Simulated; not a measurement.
# C₂H₇ClSi₂: single-point calculation

C₂H₇ClSi₂, set up with RKS B3LYP5/6-311G**.

The geometry comes from this level: PBE0-D4/def2-TZVP.

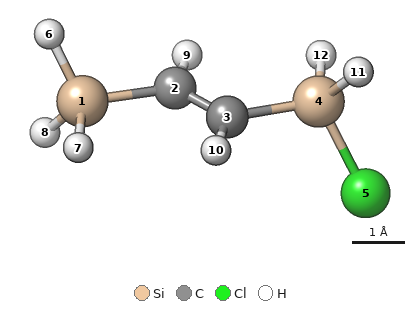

**Figure 1.** The structure (ball-and-stick view, seen at a tilt; atoms are numbered from 1 in the order of the input).

**The input**
```yaml
crystal:
  periodic: [false, false, false]
  atoms:
    - {symbol: Si, position_ang: [-1.850393, 1.010013, 0.962481]}
    - {symbol: C, position_ang: [-0.187986, 0.238032, 0.609657]}
    - {symbol: C, position_ang: [0.147268, -0.296930, -0.569581]}
    - {symbol: Si, position_ang: [1.804716, -1.070850, -0.866942]}
    - {symbol: Cl, position_ang: [2.783386, -0.082695, -2.386380]}
    - {symbol: H, position_ang: [-2.518988, 0.302637, 2.087403]}
    - {symbol: H, position_ang: [-2.690111, 0.915565, -0.259465]}
    - {symbol: H, position_ang: [-1.684606, 2.436040, 1.351341]}
    - {symbol: H, position_ang: [0.552950, 0.226008, 1.411092]}
    - {symbol: H, position_ang: [-0.581061, -0.285830, -1.381000]}
    - {symbol: H, position_ang: [1.682642, -2.486436, -1.291428]}
    - {symbol: H, position_ang: [2.619184, -0.960653, 0.366920]}
basis:
  gaussian: {orbitals: "6-311G**"}
hamiltonian: {xc: {name: B3LYP5}}
```

Machine: 4 threads of Arm Neoverse V2, 23 GiB of memory available, shared host.

Launched with:
```bash
dft run in.yaml --threads 4 --pin off --events-out ev --progress --plain --max-ram 10444MiB
```

**Log**
```
Error: [file] can't be read: No such file or directory (os error 2)
```

**Outcome**

| quantity | value |
| --- | --- |
| outcome | refused by the program |

**Diagnosis**

This input holds a deliberate fault: basis. The program refused the input: “[file] can't be read: No such file or directory (os error 2)”

Timing: the run behind this (12 atoms in its input) lasted 0.05 s of wall time on 4 threads of Arm Neoverse V2. The machine was shared, and the program was a development build.
